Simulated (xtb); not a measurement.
**C₃N₃Ni (charge −2): frequency calculation (part 1 of 2)**

C₃N₃Ni, charge −2, multiplicity 2, computed with GFN2-xTB (xtb 6.7.1 later snapshot).

The geometry was optimised with GFN2-xTB.

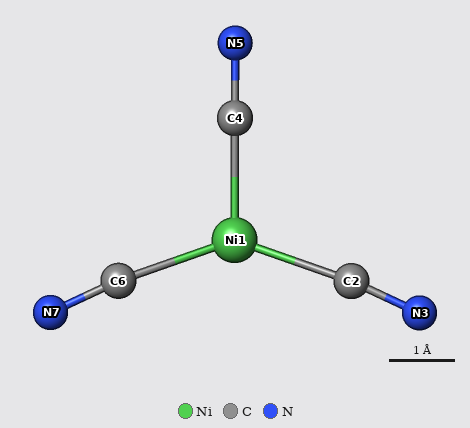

Fig. 1: The structure (ball-and-stick view, seen on its broad side; atoms are numbered from 1 in the order of the input). Sticks mark near contacts. Bond lengths as drawn: C–N 1.17 Å and C–Ni 1.90 to 1.94 Å.

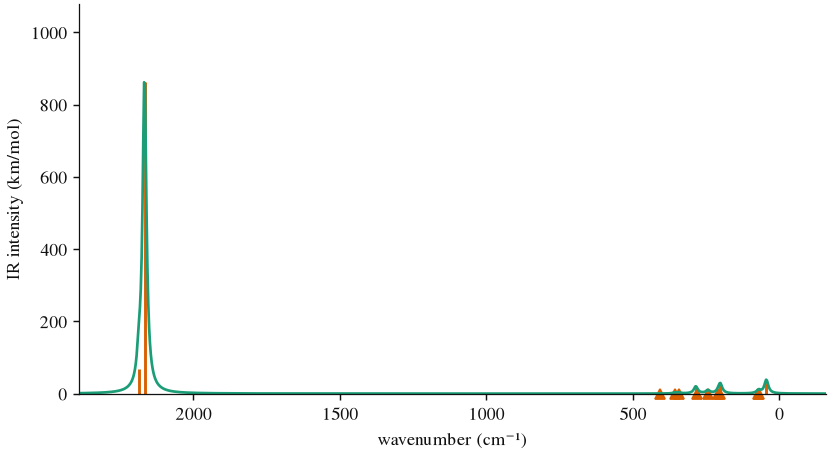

Fig. 2: Harmonic infrared spectrum, unscaled: sticks (degenerate modes added up, dark ones marked on the axis) with a Lorentzian envelope of 16 cm⁻¹ full width, scaled to the tallest stick. 15 modes from 43 to 2186 cm⁻¹, none imaginary. The strongest line is at 2167 cm⁻¹ (862 km/mol). All modes, in cm⁻¹ (km/mol): 43 (37), 69 (7.7), 72 (1.5), 201 (24), 202 (2.9), 207 (2.8), 243 (8.6), 279 (0.2), 284 (19.4), 342 (2.6), 355 (2.4), 408 (0.4), 2167 (430), 2167 (432), 2186 (67).

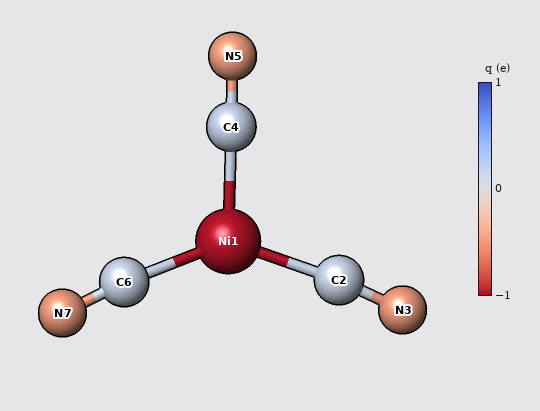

Fig. 3: Mulliken charges, as the colour of each atom (ball-and-stick view, seen at a tilt; atoms are numbered from 1 in the order of the input). By element: Ni −0.96, C +0.11 to +0.13 and N −0.47 to −0.45 e.

The input that produced these results follows, with the program's output.

Input (start.xyz)
```
7

Ni     0.10012500    -0.17071800    -0.22927600
C      1.98768700     0.19763400     0.01131300
N      3.15026800     0.30775300     0.07673400
C     -0.86077300     1.45832100    -0.02148900
N     -1.45263600     2.46185400     0.05434000
C     -1.13340300    -1.64517600     0.01915600
N     -1.79127800    -2.60966900     0.08921200
```

File xtb.inp
```
$chrg -2
$spin 1
$symmetry
   desy=0.01
$end
```

Command:
```bash
xtb start.xyz -I xtb.inp --hess > out.txt
```

The program's output
```
* xtb version 6.7.1
   ID    Z sym.   atoms
    1   28 Ni     1
    2    6 C      2, 4, 6
    3    7 N      3, 5, 7

           -------------------------------------------------
          |                Calculation Setup                |
           -------------------------------------------------

          program call               : xtb start.xyz -I xtb.inp --hess
          coordinate file            : start.xyz
          omp threads                :                     1

           -------------------------------------------------
          |                 G F N 2 - x T B                 |
           -------------------------------------------------

      * Hamiltonian:
        H0-scaling (s, p, d)           1.850000    2.230000    2.230000
        zeta-weighting                 0.500000
      * Dispersion:
        s8                             2.700000
        a1                             0.520000
        a2                             5.000000
        s9                             5.000000
      * Repulsion:
        kExp                           1.500000    1.000000
        rExp                           1.000000
      * Coulomb:
        alpha                          2.000000
        third order                    shell-resolved
        anisotropic                    true
        a3                             3.000000
        a5                             4.000000
        cn-shift                       1.200000
        cn-exp                         4.000000
        max-rad                        5.000000

          ...................................................
          :                      SETUP                      :
          :.................................................:
          :  # basis functions                  34          :
          :  # atomic orbitals                  33          :
          :  # shells                           15          :
          :  # electrons                        39          :
          :  max. iterations                   250          :
          :  Hamiltonian                  GFN2-xTB          :
          :  restarted?                      false          :
          :  GBSA solvation                  false          :
          :  PC potential                    false          :
          :  electronic temp.          300.0000000     K    :
          :  accuracy                    1.0000000          :
          :  -> integral cutoff          0.2500000E+02      :
          :  -> integral neglect         0.1000000E-07      :
          :  -> SCF convergence          0.1000000E-05 Eh   :
          :  -> wf. convergence          0.1000000E-03 e    :
          :  Broyden damping             0.4000000          :
          :  net charge                         -2          :
          :  unpaired electrons                  1          :
          ...................................................

 iter      E             dE          RMSdq      gap      omega  full diag
   1    -20.1012673 -0.201013E+02  0.202E+01    3.21       0.0  T
   2    -20.1444719 -0.432046E-01  0.136E+01    2.73       1.0  T
   3    -19.8637255  0.280746E+00  0.997E+00    3.01       1.0  T
   4    -20.4283942 -0.564669E+00  0.277E+00    1.99       1.0  T
   5    -20.4533922 -0.249980E-01  0.123E+00    2.53       1.0  T
   6    -20.4539018 -0.509679E-03  0.456E-01    2.42       1.0  T
   7    -20.4538786  0.232430E-04  0.292E-01    2.49       1.0  T
   8    -20.4540977 -0.219136E-03  0.102E-01    2.44       1.0  T
   9    -20.4541079 -0.102149E-04  0.749E-02    2.44       1.0  T
  10    -20.4541111 -0.311527E-05  0.467E-02    2.44       1.0  T
  11    -20.4541174 -0.630147E-05  0.128E-02    2.43       3.0  T
  12    -20.4541173  0.534044E-07  0.661E-03    2.43       5.7  T
  13    -20.4541175 -0.172445E-06  0.297E-03    2.43      12.7  T
  14    -20.4541175 -0.453800E-07  0.732E-04    2.43      51.6  T
  15    -20.4541175 -0.463508E-09  0.194E-04    2.43     194.4  T

   *** convergence criteria satisfied after 15 iterations ***

         #    Occupation            Energy/Eh            Energy/eV
      -------------------------------------------------------------
         1        2.0000           -0.2949184              -8.0251
       ...           ...                  ...                  ...
        14        2.0000           -0.0665838              -1.8118
        15        2.0000           -0.0621748              -1.6919
        16        2.0000           -0.0304346              -0.8282
        17        2.0000           -0.0253784              -0.6906
        18        2.0000           -0.0230157              -0.6263
        19        2.0000           -0.0184960              -0.5033
        20        1.0000            0.0035559               0.0968 (HOMO)
        21                          0.0930180               2.5311 (LUMO)
        22                          0.1375002               3.7416
        23                          0.1400789               3.8117
        24                          0.1435316               3.9057
        25                          0.1446253               3.9355
       ...                                ...                  ...
        33                          1.2867242              35.0135
      -------------------------------------------------------------
                  HL-Gap            0.0894620 Eh            2.4344 eV
             Fermi-level            0.0204107 Eh            0.5554 eV

 SCC (total)                   0 d,  0 h,  0 min,  0.006 sec
 SCC setup                      ...        0 min,  0.000 sec (  1.036%)
 Dispersion                     ...        0 min,  0.000 sec (  0.862%)
 classical contributions        ...        0 min,  0.000 sec (  0.094%)
 integral evaluation            ...        0 min,  0.001 sec ( 11.835%)
 iterations                     ...        0 min,  0.004 sec ( 64.680%)
 molecular gradient             ...        0 min,  0.001 sec ( 19.873%)
 printout                       ...        0 min,  0.000 sec (  1.413%)

         :::::::::::::::::::::::::::::::::::::::::::::::::::::
         ::                     SUMMARY                     ::
         :::::::::::::::::::::::::::::::::::::::::::::::::::::
         :: total energy             -20.183496356501 Eh    ::
         :: gradient norm              0.000085751823 Eh/a0 ::
         :: HOMO-LUMO gap              2.434385974753 eV    ::
         ::.................................................::
         :: SCC energy               -20.454110191834 Eh    ::
         :: -> isotropic ES            0.409483444587 Eh    ::
         :: -> anisotropic ES          0.025874264392 Eh    ::
         :: -> anisotropic XC          0.010697984234 Eh    ::
         :: -> dispersion             -0.005720774226 Eh    ::
         :: repulsion energy           0.270613835333 Eh    ::
         :: add. restraining           0.000000000000 Eh    ::
         :: total charge              -1.999999999999 e     ::
         :::::::::::::::::::::::::::::::::::::::::::::::::::::

           -------------------------------------------------
          |                Numerical Hessian                |
           -------------------------------------------------
step length          :   0.00500
SCC accuracy         :   0.30000
Hessian scale factor :   1.00000
frozen atoms in %    :   0.00000    0
RMS gradient         :   0.00009
estimated CPU  time      0.00 min

writing file <hessian>, containing the non-mass-weighted Hessian matrix in atomic units (Eₕ/Bohr²).

 projected vibrational frequencies (cm⁻¹)
eigval :       -0.00    -0.00    -0.00     0.00     0.00     0.00
eigval :       43.18    68.87    72.00   200.58   201.72   207.02
eigval :      242.88   279.18   284.11   342.22   355.27   407.65
eigval :     2166.78  2166.87  2185.98
           -------------------------------------------------
          |                Property Printout                |
           -------------------------------------------------

    * Orbital Energies and Occupations
```

The xtb run behind this (7 atoms in its input) took 0.19 s on one thread of Arm Neoverse V1. The host was shared with other jobs.
